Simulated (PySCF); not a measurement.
C3H6O2Si: core-level calculation

C3H6O2Si, SMILES O=C1COC[SiH2]1, computed with delta-SCF UKS B3LYP, pcX-2 on the ionised atom, pcseg-1 elsewhere, spin-free X2C (PySCF 2.14.0).

Figures and captions count atoms from 1; the log counts them from 0 in places.

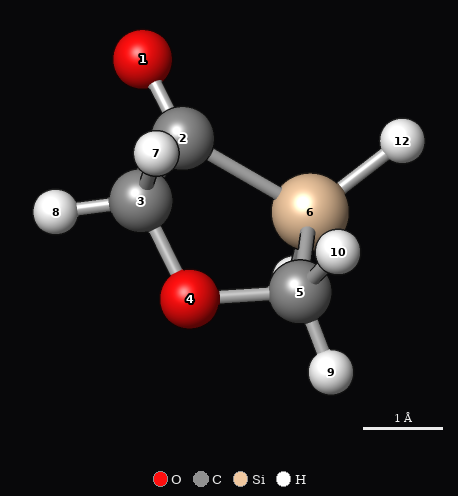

Fig. 1: The structure (ball-and-stick view, seen at a tilt; atoms are numbered from 1 in the order of the input). Bond lengths as drawn: C–C 1.53 Å, C–H 1.10 to 1.11 Å, C–O 1.20 to 1.42 Å, C–Si 1.90 to 1.95 Å and H–Si 1.49 Å.

**Results in brief**

| quantity | value |
| --- | --- |
| outcome | converged |
| hardware | 1 CPU thread, shared host |
| wall time | 59 s |
| peak memory | 0.59 GiB |

**Input**
```
{"job": {"kind": "xps", "xc": "B3LYP"}, "charge": 0, "multiplicity": 1}
O     -0.653758    -2.410467    -0.405007
C     -0.377310    -1.271864    -0.135405
C     -1.398271    -0.131469    -0.089902
O     -0.834534     0.987458     0.532055
C      0.468481     1.271904     0.037651
Si     1.336258    -0.412081     0.228594
H     -1.713216     0.082184    -1.135340
H     -2.290151    -0.439683     0.476432
H      0.876783     2.093466     0.641779
H      0.435215     1.612718    -1.017765
H      1.804712    -0.643772     1.624621
H      2.388246    -0.766077    -0.764968
```

The first line tells a small driver script what to run in PySCF; the rest is the geometry in Å.

Run as:
```bash
OMP_NUM_THREADS=1 python <driver script> task.json out
```

**The program's output**
```
ground state, core basis on atom 0 (O), 149 functions
  cycle   1  E = -558.36258749  |g| = 9.42e-01
  cycle   2  E = -557.63491348  |g| = 2.12e+00
  cycle   3  E = -558.52205388  |g| = 2.01e-01
  cycle   4  E = -558.52652107  |g| = 1.52e-01
  cycle   5  E = -558.53082156  |g| = 1.98e-02
  cycle   6  E = -558.53089608  |g| = 8.32e-03
  cycle   7  E = -558.53091277  |g| = 1.59e-03
  cycle   8  E = -558.53091112  |g| = 4.35e-04
  E(ground) = -558.53110830 Eh
hole in O 1s of atom 0
  cycle   1  E = -537.92978967  |g| = 2.23e+00
  cycle   2  E = -536.32534513  |g| = 2.55e+00
[... 86 cycles left out ...]
  cycle  10  E = -490.75808654  |g| = 1.80e-04
  E(ion) = -490.75816784 Eh   <S^2> = 0.7521   hole on atom = 1.000   binding energy = 1845.237 eV
hole in Si 2p of atom 5
  cycle   1  E = -554.29931219  |g| = 1.23e+00
  cycle   2  E = -554.05914983  |g| = 1.23e+00
  cycle   3  E = -554.50062662  |g| = 5.59e-01
  cycle   4  E = -554.62229501  |g| = 1.71e-01
  cycle   5  E = -554.63034908  |g| = 8.49e-02
  cycle   6  E = -554.63366908  |g| = 2.71e-02
  cycle   7  E = -554.63396894  |g| = 6.42e-03
  cycle   8  E = -554.63398677  |g| = 1.33e-03
  cycle   9  E = -554.63398812  |g| = 3.43e-04
  E(ion) = -554.63405611 Eh   <S^2> = 0.7541   hole on atom = 1.002   binding energy = 107.086 eV
  2p3/2 = 106.867 eV   2p1/2 = 107.485 eV
```

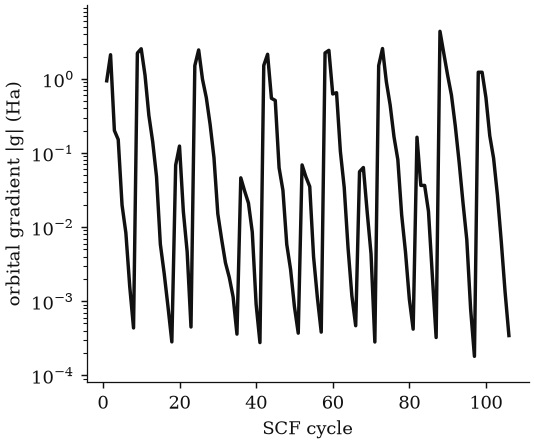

Fig. 2: Convergence of the self-consistent field: orbital gradient |g| against the SCF cycle. All cycles printed in the log are drawn one after another.

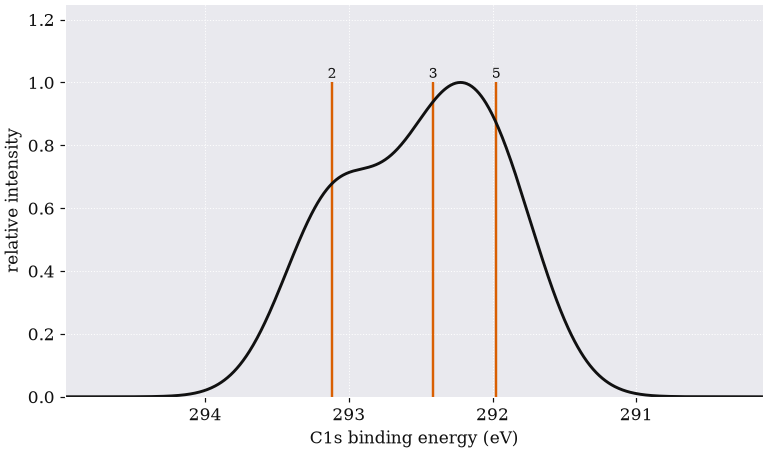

Fig. 3: C1s binding energies by ΔSCF of the atoms computed, labelled by atom number, with a Gaussian envelope of 0.8 eV full width. They run from 291.97 eV (atom 5) to 293.12 eV (atom 2).

Hardware: one thread of Arm Neoverse V1. The machine was shared with other jobs.
